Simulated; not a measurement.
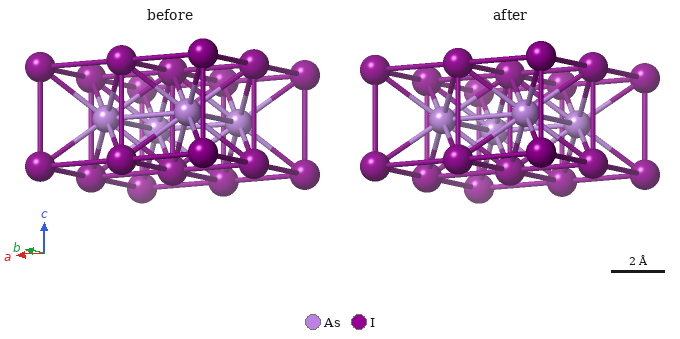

The structure of solid AsI (built on the CuAu (L1_0)_123 type) before (left) and after (right) a relaxation, at one scale.

A ball-and-stick model of the cell of the calculation, repeated 2 × 2 × 1 with one cell outlined, seen from a free direction.

All numbers below come from DFT PBE, scalar-relativistic, plane waves, PAW; settings changed.

The input:
```yaml
crystal:
  lattice:
    - [3.6700107423, 0.0, 0.0]
    - [0.0, 3.6700107423, 0.0]
    - [0.0, 0.0, 3.8354407207]
  atoms:
    - { symbol: As, position: [0.5, 0.5, 0.5] }
    - { symbol: I, position: [0.0, 0.0, 0.0] }
basis:
  ecutwfc: 420
kpoints:
  mp_grid: { grid: [16, 16, 14] }
hamiltonian:
  xc: pbe
scf:
  occupations: { method: gaussian, width: 0.1 }
  n_extra_bands: 8
output:
  forces: true
  eigenvalues: true
  stress: true
relax:
  adjacent_minimum: "off"
  f_tol: 0.01
  max_steps: 80
  cell: { stress_tol: 0.05 }
```

Launched with:
```bash
dft run input.yaml --threads 1 --pin off --max-ram 2560MiB --backend cpu --events-out ev --progress --plain --runs-dir out
```

Q: Describe what moved and what it gained.

A: After 4 accepted moves (5 points after the start) the energy has fallen by 5.5 meV per cell of the calculation. All forces vanish by symmetry, so only the cell relaxes. Pressure: 0.31 GPa at the start and 0.00 GPa at the end. The SCF was repeated once at an unchanged geometry on a basis and grid sized afresh for the cell, which shifted the energy by 0.1 meV per cell of the calculation at most. No atom moves by more than 0.005 Å relative to the cell. Cell: a = b 3.670 → 3.740 Å (+1.9 %), c 3.835 → 3.718 Å (−3.0 %). Volume +0.7 %. Among the contacts that change: I2–I2 3.835 → 3.718 Å, As1–As1 3.835 → 3.718 Å, I2–I2 (another image) 3.670 → 3.740 Å, As1–As1 (another image) 3.670 → 3.740 Å. The space group stays P4/mmm (No. 123).

Run time: the run behind this (2 atoms in its input) took 2.5 min on one thread of Arm Neoverse V1, with a peak memory of 0.62 GiB. The host was shared with other jobs. The program was a development build.
